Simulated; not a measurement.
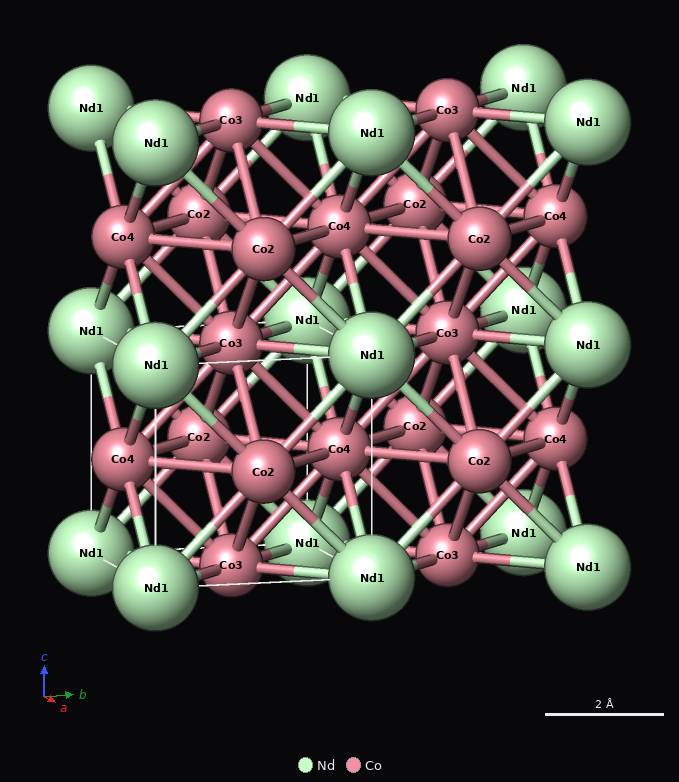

Fig. 1: The structure (ball-and-stick view of the cell of the calculation, repeated 1 × 2 × 2, seen slightly off an axis; atoms are numbered from 1 in the order of the input). An atom can appear more than once, as a periodic image.

Run report: NdCo3, single-point calculation

NdCo3 (4 atoms in the cell), computed with DFT PBE, spin-orbit coupling, plane waves, PAW.

The structure was built on a prototype by a generator; it need not be a known phase. The run did not end well. Figures and captions count atoms from 1; the log counts them from 0 in places.

Input
```yaml
crystal:
  lattice:
    - [3.8274908064, 0.0, 0.0]
    - [0.0, 3.8274908064, 0.0]
    - [0.0, 0.0, 3.8274908064]
  atoms:
    - { symbol: Nd, position: [0.0, 0.0, 0.0], spin: 3.0, spin_axis: [0.0, 0.0, 1.0] }
    - { symbol: Co, position: [0.0, 0.5, 0.5], spin: 1.5, spin_axis: [0.0, 0.0, -1.0] }
    - { symbol: Co, position: [0.5, 0.5, 0.0], spin: 1.5, spin_axis: [0.0, 0.0, -1.0] }
    - { symbol: Co, position: [0.5, 0.0, 0.5], spin: 1.5, spin_axis: [0.0, 0.0, -1.0] }
basis:
  ecutwfc: 420
  ecutrho_ratio: 4
kpoints:
  mp_grid: { grid: [8, 8, 8] }
hamiltonian:
  xc: pbe
scf:
  occupations: { method: gaussian, width: 0.05 }
output:
  forces: true
  stress: true
  eigenvalues: true
  populations: true
  hubbard: { sites: [{ species: Nd, l: f }] }
  dos: { projected: true, de: 0.02 }
  write_density: true
  write_potential: true
  elf: true
  volumetric_format: npy
magnetization:
  noncollinear: true
  spin_orbit: true
```

Launched with:
```bash
dft run input.yaml --threads 2 --pin off --max-ram 2662MiB --backend cpu --events-out ev --progress --plain --runs-dir out
```

What the program printed
```
Warning: output.stress: scf.convergence.dr2_threshold = 1e-7 eV (the SCF's general default) is looser than the 4e-10 eV advised for a printed stress (1e-10 eV for each atom of the cell: 4). What an SCF threshold leaves in a stress goes as its square root, and in the free energy as the threshold itself, and one threshold admits the most on a small cell: of the crystals measured, under no hybrid functional and no lock of the moments, on runs that ended without the residual-converged pass, on stresses that held no estimate of that error, the worst erred by over 100 MPa in a component at 1e-7 eV an atom and by under 5 at 1e-10. Set scf.convergence.dr2_threshold to 4e-10 eV or tighter. The threshold is an SCF's pass mark: one that does not reach it within its budget of iterations ends unconverged, or closes short of it on a stop that the run arms, and scf.convergence.dr2_threshold's page says what that costs each kind of run
Nd: projections on atomic orbitals take those of the free atom [Kr 4d10] 4f4 5s2 5p6 5d0 6s2, of charge +0.00 (hamiltonian.pseudopotentials.projection_atoms); the dataset's partial waves leave at most 1.0e-3 of an orbital's norm unspanned inside its sphere
band count auto-derived: 82, from the close of a first SCF at 78 (N_el = 65.0; filled up to band 65; 78 by the electrons, moments and atoms)
Engine: dft, aarch64-unknown-linux-gnu
Pseudopotentials: kind: paw_fr
Pseudopotential: Nd, paw_fr, valence charge 14, recommended cutoff 420 eV (normal), Nd.paw#standard-fr
Pseudopotential: Co, paw_fr, valence charge 17, recommended cutoff 420 eV (normal), Co.paw#standard-fr
Functional definition: PBE
  parameter kappa = 0.804
  parameter beta = 0.06672455060314922
  exchange = pbe_x(kappa = kappa, mu = beta*pi^2/3)
  correlation = pbe_c(beta = beta)
Crystal: 4 atoms, lattice volume = 56.072 Å³
Basis set: ecut = 420 eV, 1045 PW (Γ), exchange–correlation on 54×54×54 points (8 copies of the dense FFT grid, shifted against one another)
Bands: 78, of which v1, the nominal top of the filled ones, is band 65 counted from 1 (64 counted from 0)
Symmetry: 8 space group operations + 8 with time reversal
Magnetic group: BNS 123.345 (UNI 1005), of the structure as read, at distance tolerance 3.8e-5 Å
k-points: 75 of 512 (time reversal used)
Projection manifold: j_resolved (fully-relativistic pseudo-atomic orbitals)
Non-local potential: Nd, projectors of the file, l = 0: 3, l = 1: 4, l = 2: 4, l = 3: 6
Non-local potential: Co, projectors of the file, l = 0: 3, l = 1: 4, l = 2: 6, l = 3: 2
PAW form: soft (Blöchl's): semilocal exchange-correlation on the pseudo side does not see the compensation charge
PAW one-centre angular grid: Nd, 590 points (default); XC on 64 Gauss nodes
PAW one-centre angular grid: Co, 590 points (default); XC on 64 Gauss nodes
Initial density: superposition of atomic densities (chi_scale 0.1, normalization cell, long waves kept (reshape's long-wave potential 0.00 eV rms))
Starting moments: Σ|m| = 7.5 μB on 4 of 4 sites
Initial wavefunctions: pseudopotential atomic-orbital guess
Functional: x = pbe(κ = 0.804, μ = 0.2195149727645171), c = pbe(β = 0.06672455060314922)
SCF iter   1: F=—  HF=-22717.875431 eV  |F-HF|=—  |Δ(HF+E_count)|=         —  Δρ=2.36e-1  dr2=2.92e1  dr2_m=6.97e0  ethr=3.10e-3  |M|=8.52e-1 ∫|m|=8.05e0 μB  |m|>n=0.0e0 m-floor=0.0e0 τ_xc=0.0e0 mc-row=0.0e0  β_m=1.00  ⟨swp⟩=6.0  Hψ=27994  notcnv=0
preconditioner: auto → Kerker (q_TF=auto, 2.796 Å⁻¹)  [metal: Δε(μ)=0.001 eV  Ē_g=5.211 eV  σ=0.050 eV  W_gap=0.01  n_scr=18 (ndim 8)  ℏωp=31.0 eV  f_vac=0.000  D(μ)=7.67/eV (n_scr^D=122)]
spin=Noncollinear: Kerker preconditioning applied to the charge; magnetization (m_x, m_y, m_z) channels mix plain (no charge-response kernel on spin).
SCF iter   2: F=—  HF=-22722.142868 eV  |F-HF|=—  |Δ(HF+E_count)|=    4.27e0  Δρ=4.47e-1  dr2=1.14e2  dr2_m=1.54e1  ethr=3.10e-3  |M|=3.65e-1 ∫|m|=2.24e0 μB  |m|>n=0.0e0 m-floor=0.0e0 τ_xc=1.7e-3 mc-row=0.0e0  β_m=0.30  ⟨swp⟩=4.5  Hψ=15305  notcnv=0  defer=197
SCF iter   3: F=—  HF=-22716.178490 eV  |F-HF|=—  |Δ(HF+E_count)|=    5.96e0  Δρ=7.33e-2  dr2=1.74e0  dr2_m=6.90e-1  ethr=3.10e-3  |M|=5.17e-1 ∫|m|=6.60e0 μB  |m|>n=0.0e0 m-floor=0.0e0 τ_xc=1.3e-3 mc-row=0.0e0  β_m=1.00  ⟨swp⟩=4.1  Hψ=11225  notcnv=0  defer=469
SCF iter   4: F=—  HF=-22716.126392 eV  |F-HF|=—  |Δ(HF+E_count)|=   5.21e-2  Δρ=3.36e-2  dr2=9.17e-1  dr2_m=1.46e-1  ethr=2.67e-3  |M|=4.30e-1 ∫|m|=6.90e0 μB  |m|>n=0.0e0 m-floor=0.0e0 τ_xc=2.7e-3 mc-row=0.0e0  β_m=1.00  ⟨swp⟩=2.9  Hψ=7642  notcnv=0  defer=388
SCF iter   5: F=—  HF=-22717.612603 eV  |F-HF|=—  |Δ(HF+E_count)|=    1.49e0  Δρ=2.70e-1  dr2=4.66e1  dr2_m=6.83e0  ethr=1.41e-3  |M|=5.58e-1 ∫|m|=3.50e0 μB  |m|>n=0.0e0 m-floor=0.0e0 τ_xc=4.0e-3 mc-row=0.0e0  β_m=0.30  ⟨swp⟩=4.7  Hψ=12455  notcnv=0  defer=375
SCF iter   6: F=—  HF=-22716.815651 eV  |F-HF|=—  |Δ(HF+E_count)|=   7.97e-1  Δρ=1.70e-1  dr2=1.41e1  dr2_m=3.70e0  ethr=1.41e-3  |M|=1.94e-1 ∫|m|=7.97e0 μB  |m|>n=0.0e0 m-floor=0.0e0 τ_xc=3.2e-3 mc-row=0.0e0  β_m=1.00  ⟨swp⟩=4.2  Hψ=12158  notcnv=0  defer=450
SCF iter   7: F=—  HF=-22716.562296 eV  |F-HF|=—  |Δ(HF+E_count)|=   2.53e-1  Δρ=4.51e-2  dr2=2.10e-1  dr2_m=2.61e-1  ethr=1.41e-3  |M|=3.85e-1 ∫|m|=6.99e0 μB  |m|>n=0.0e0 m-floor=0.0e0 τ_xc=4.9e-3 mc-row=0.0e0  β_m=0.30  ⟨swp⟩=3.4  Hψ=10011  notcnv=0  defer=437
SCF iter   8: F=—  HF=-22716.820468 eV  |F-HF|=—  |Δ(HF+E_count)|=   2.58e-1  Δρ=8.42e-2  dr2=3.75e0  dr2_m=9.11e-1  ethr=3.24e-4  |M|=4.02e-1 ∫|m|=5.91e0 μB  |m|>n=0.0e0 m-floor=0.0e0 τ_xc=5.5e-3 mc-row=0.0e0  β_m=0.30  ⟨swp⟩=3.4  Hψ=10607  notcnv=0  defer=400
SCF iter   9: F=—  HF=-22716.793393 eV  |F-HF|=—  |Δ(HF+E_count)|=   2.71e-2  Δρ=2.73e-2  dr2=3.35e-2  dr2_m=9.57e-2  ethr=3.24e-4  |M|=3.85e-1 ∫|m|=6.87e0 μB  |m|>n=0.0e0 m-floor=0.0e0 τ_xc=5.5e-3 mc-row=0.0e0  β_m=0.30  ⟨swp⟩=3.0  Hψ=9995  notcnv=0  defer=399
SCF iter  10: F=—  HF=-22716.856665 eV  |F-HF|=—  |Δ(HF+E_count)|=   6.33e-2  Δρ=2.84e-2  dr2=2.19e-1  dr2_m=1.04e-1  ethr=5.15e-5  |M|=3.84e-1 ∫|m|=7.07e0 μB  |m|>n=0.0e0 m-floor=0.0e0 τ_xc=6.0e-3 mc-row=0.0e0  β_m=1.00  ⟨swp⟩=2.1  Hψ=9696  notcnv=0  defer=399
SCF iter  11: F=—  HF=-22716.872743 eV  |F-HF|=—  |Δ(HF+E_count)|=   1.61e-2  Δρ=8.77e-3  dr2=2.51e-2  dr2_m=9.91e-3  ethr=5.15e-5  |M|=3.86e-1 ∫|m|=6.87e0 μB  |m|>n=0.0e0 m-floor=0.0e0 τ_xc=6.6e-3 mc-row=0.0e0  β_m=0.30  ⟨swp⟩=2.2  Hψ=9428  notcnv=0  defer=399
SCF iter  12: F=—  HF=-22716.892629 eV  |F-HF|=—  |Δ(HF+E_count)|=   1.99e-2  Δρ=4.16e-3  dr2=9.72e-4  dr2_m=2.25e-3  ethr=3.87e-5  |M|=3.80e-1 ∫|m|=6.99e0 μB  |m|>n=0.0e0 m-floor=0.0e0 τ_xc=6.9e-3 mc-row=0.0e0  β_m=0.30  ⟨swp⟩=2.0  Hψ=7188  notcnv=0  defer=399
SCF iter  13: F=—  HF=-22716.905236 eV  |F-HF|=—  |Δ(HF+E_count)|=   1.26e-2  Δρ=6.58e-3  dr2=1.38e-2  dr2_m=5.57e-3  ethr=1.50e-6  |M|=3.79e-1 ∫|m|=7.05e0 μB  |m|>n=0.0e0 m-floor=0.0e0 τ_xc=7.2e-3 mc-row=0.0e0  β_m=1.00  ⟨swp⟩=2.0  Hψ=10413  notcnv=0  defer=399
SCF iter  14: F=—  HF=-22716.910208 eV  |F-HF|=—  |Δ(HF+E_count)|=   4.97e-3  Δρ=1.62e-3  dr2=1.29e-3  dr2_m=3.49e-4  ethr=1.50e-6  |M|=3.79e-1 ∫|m|=7.02e0 μB  |m|>n=0.0e0 m-floor=0.0e0 τ_xc=7.6e-3 mc-row=0.0e0  β_m=0.30  ⟨swp⟩=2.1  Hψ=8729  notcnv=0  defer=399
SCF iter  15: F=—  HF=-22716.914483 eV  |F-HF|=—  |Δ(HF+E_count)|=   4.28e-3  Δρ=2.06e-3  dr2=7.37e-4  dr2_m=5.56e-4  ethr=1.50e-6  |M|=3.78e-1 ∫|m|=7.06e0 μB  |m|>n=0.0e0 m-floor=0.0e0 τ_xc=7.8e-3 mc-row=0.0e0  β_m=1.00  ⟨swp⟩=2.2  Hψ=9102  notcnv=0  defer=399
SCF iter  16: F=—  HF=-22716.916631 eV  |F-HF|=—  |Δ(HF+E_count)|=   2.15e-3  Δρ=6.26e-4  dr2=2.61e-4  dr2_m=3.85e-5  ethr=1.13e-6  |M|=3.79e-1 ∫|m|=7.06e0 μB  |m|>n=0.0e0 m-floor=0.0e0 τ_xc=8.1e-3 mc-row=0.0e0  β_m=0.30  ⟨swp⟩=2.0  Hψ=8737  notcnv=0  defer=399
Mixer restart at iter 16: flushing history
spin-set hold released at iteration 16 (site moments' squared step at or under half its running peak, from the soft ceiling on): the magnetisation degrees of freedom join the quasi-Newton model from the next iteration; the mixer history was flushed
SCF iter  17: F=—  HF=-22716.918530 eV  |F-HF|=—  |Δ(HF+E_count)|=   1.90e-3  Δρ=4.81e-3  dr2=1.42e-2  dr2_m=2.98e-3  ethr=4.01e-7  |M|=3.78e-1 ∫|m|=7.13e0 μB  |m|>n=0.0e0 m-floor=0.0e0 τ_xc=8.3e-3 mc-row=0.0e0  β_m=0.65  ⟨swp⟩=2.0  Hψ=9963  notcnv=0  defer=399  recentre
SCF iter  18: F=—  HF=-22716.921237 eV  |F-HF|=—  |Δ(HF+E_count)|=   2.71e-3  Δρ=1.12e-2  dr2=7.87e-2  dr2_m=1.47e-2  ethr=4.01e-7  |M|=3.77e-1 ∫|m|=7.22e0 μB  |m|>n=0.0e0 m-floor=0.0e0 τ_xc=8.5e-3 mc-row=0.0e0  β_m=0.27  ⟨swp⟩=2.0  Hψ=9999  notcnv=0  defer=399
SCF iter  19: F=—  HF=-22716.933361 eV  |F-HF|=—  |Δ(HF+E_count)|=   1.21e-2  Δρ=3.13e-2  dr2=6.15e-1  dr2_m=8.72e-2  ethr=4.01e-7  |M|=3.86e-1 ∫|m|=6.74e0 μB  |m|>n=0.0e0 m-floor=0.0e0 τ_xc=8.7e-3 mc-row=0.0e0  β_m=0.17  ⟨swp⟩=3.4  Hψ=14171  notcnv=0  defer=399  recentre
SCF iter  20: F=—  HF=-22716.919990 eV  |F-HF|=—  |Δ(HF+E_count)|=   1.34e-2  Δρ=1.44e-3  dr2=2.52e-4  dr2_m=2.68e-4  ethr=4.01e-7  |M|=3.81e-1 ∫|m|=7.10e0 μB  |m|>n=0.0e0 m-floor=0.0e0 τ_xc=8.7e-3 mc-row=0.0e0  β_m=0.39  ⟨swp⟩=3.1  Hψ=14838  notcnv=0  defer=403
SCF iter  21: F=—  HF=-22716.920664 eV  |F-HF|=—  |Δ(HF+E_count)|=   6.74e-4  Δρ=2.87e-3  dr2=3.90e-3  dr2_m=6.21e-4  ethr=3.88e-7  |M|=3.82e-1 ∫|m|=7.13e0 μB  |m|>n=0.0e0 m-floor=0.0e0 τ_xc=9.2e-3 mc-row=0.0e0  β_m=0.27  ⟨swp⟩=2.1  Hψ=10737  notcnv=0  defer=403  recentre
SCF iter  22: F=—  HF=-22716.920592 eV  |F-HF|=—  |Δ(HF+E_count)|=   7.21e-5  Δρ=6.73e-4  dr2=1.81e-4  dr2_m=5.90e-5  ethr=3.88e-7  |M|=3.82e-1 ∫|m|=7.12e0 μB  |m|>n=0.0e0 m-floor=0.0e0 τ_xc=9.4e-3 mc-row=0.0e0  β_m=0.29  ⟨swp⟩=2.0  Hψ=9603  notcnv=0  defer=403
SCF iter  23: F=—  HF=-22716.920656 eV  |F-HF|=—  |Δ(HF+E_count)|=   6.42e-5  Δρ=3.52e-4  dr2=4.17e-5  dr2_m=1.60e-5  ethr=2.78e-7  |M|=3.83e-1 ∫|m|=7.13e0 μB  |m|>n=0.0e0 m-floor=0.0e0 τ_xc=9.8e-3 mc-row=0.0e0  β_m=0.41  ⟨swp⟩=2.0  Hψ=7935  notcnv=0  defer=403
SCF iter  24: F=—  HF=-22716.920657 eV  |F-HF|=—  |Δ(HF+E_count)|=   1.35e-6  Δρ=3.85e-4  dr2=8.38e-5  dr2_m=1.91e-5  ethr=6.42e-8  |M|=3.83e-1 ∫|m|=7.12e0 μB  |m|>n=0.0e0 m-floor=0.0e0 τ_xc=9.8e-3 mc-row=0.0e0  β_m=0.41  ⟨swp⟩=1.8  Hψ=5709  notcnv=0  defer=403
SCF iter  25: F=—  HF=-22716.920657 eV  |F-HF|=—  |Δ(HF+E_count)|=   6.92e-8  Δρ=1.03e-4  dr2=4.17e-6  dr2_m=1.39e-6  ethr=6.42e-8  |M|=3.83e-1 ∫|m|=7.13e0 μB  |m|>n=0.0e0 m-floor=0.0e0 τ_xc=9.9e-3 mc-row=0.0e0  β_m=0.43  ⟨swp⟩=1.5  Hψ=5670  notcnv=0  defer=403
SCF iter  26: F=—  HF=-22716.920658 eV  |F-HF|=—  |Δ(HF+E_count)|=   3.28e-7  Δρ=6.66e-5  dr2=2.55e-6  dr2_m=4.34e-7  ethr=6.42e-9  |M|=3.83e-1 ∫|m|=7.13e0 μB  |m|>n=0.0e0 m-floor=0.0e0 τ_xc=9.9e-3 mc-row=0.0e0  β_m=0.71  ⟨swp⟩=2.0  Hψ=8991  notcnv=0  defer=403
SCF iter  27: F=—  HF=-22716.920658 eV  |F-HF|=—  |Δ(HF+E_count)|=   1.09e-7  Δρ=6.27e-5  dr2=2.37e-6  dr2_m=3.34e-7  ethr=3.92e-9  |M|=3.83e-1 ∫|m|=7.13e0 μB  |m|>n=0.0e0 m-floor=0.0e0 τ_xc=9.9e-3 mc-row=0.0e0  β_m=0.71  ⟨swp⟩=1.3  Hψ=5490  notcnv=0  defer=403
```

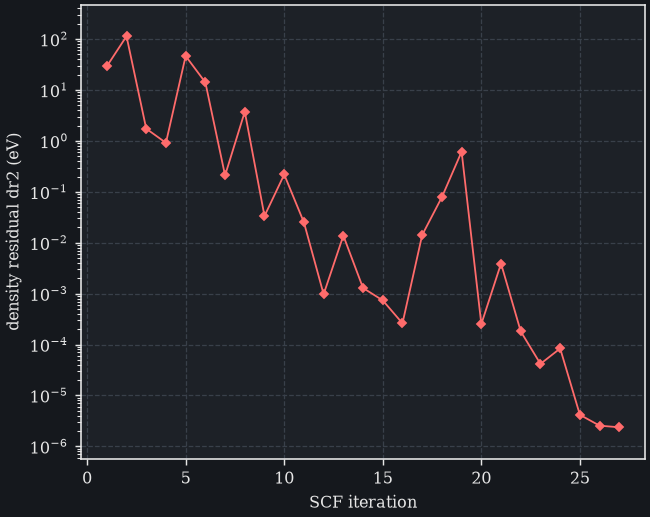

Fig. 2: Convergence of the self-consistent field: density residual dr2 against the SCF iteration. The run ended after 27 iterations.

What the run reported

```json
{"quantity": "outcome", "value": "stopped at the time limit"}
{"quantity": "space group (tolerance 0.01 Å)", "value": "Pm-3m (221)"}
{"quantity": "hardware", "value": "2 threads of Arm Neoverse V2, 24 GiB of memory available, shared host"}
{"quantity": "wall time", "value": "2.3 min (CPU time 4.6 min)"}
{"quantity": "peak memory", "value": "0.96 GiB"}
```

What went wrong

The run was cut off by its time limit, so the output is incomplete. Warnings of the run: the SCF threshold is looser than advised for the printed stress.
